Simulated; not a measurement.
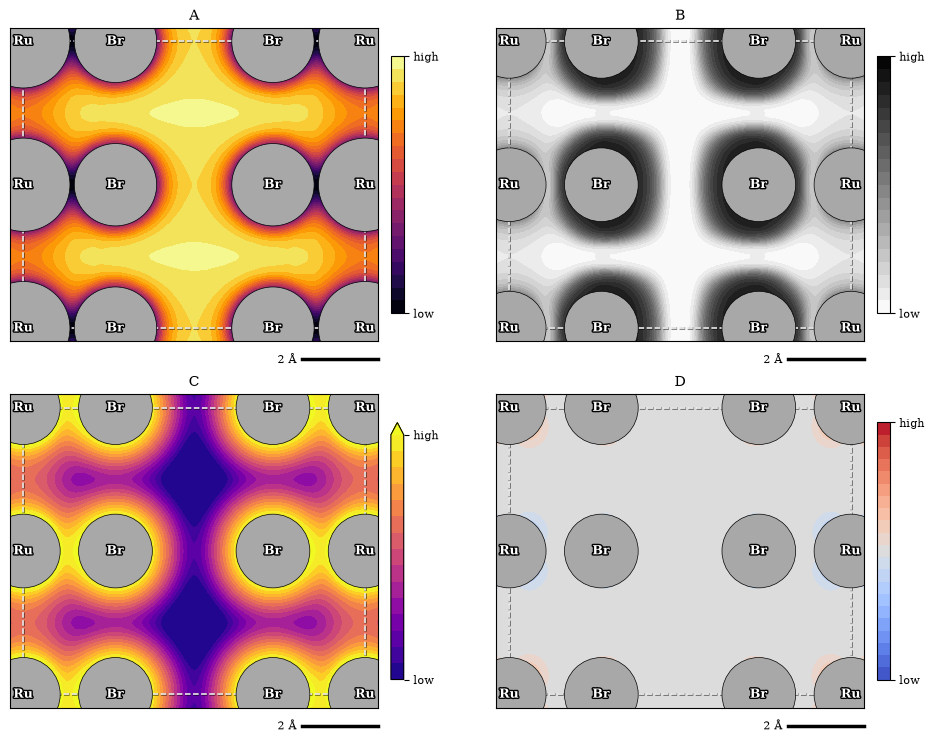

RuBr$_{4}$: 4 fields on the (010) plane of the conventional cell, with unlabelled colour scales. Grey discs cover the atomic cores.

Space group Cmmm; a cell that goes back to a database of computed crystals (as listed there, or changed since), not necessarily the ambient phase; a generated structure, not necessarily the stable one; changed on purpose from its base cell (volume × 1.03, shape and atoms relaxed); spin-polarised.

Computed with an electronic-structure code, DFT PBE, scalar-relativistic, plane waves, PAW.

Question: The panels show electron localisation function, electrostatic potential energy of an electron, spin density and valence pseudo-density in some order. Assign them.

Answer: Panel A: electrostatic potential energy of an electron (low next to the atoms, rising into the space between them). Panel B: electron localisation function. Panel C: valence pseudo-density. Panel D: spin density (confined to the magnetic sites and close to zero elsewhere). From the grid: Ru–Br (2.42 Å): the density is about 0.61 e/Å³ at the midpoint; the ELF is about 0.45 at the midpoint.

Time and hardware: the PBE fixed-volume relaxation behind this (10 atoms in its input) took 7.3 min of wall time on one thread of Intel Xeon at 2.7 GHz, with a peak memory of 1.2 GiB. The host was shared, so the time is rough. The program was a development build.
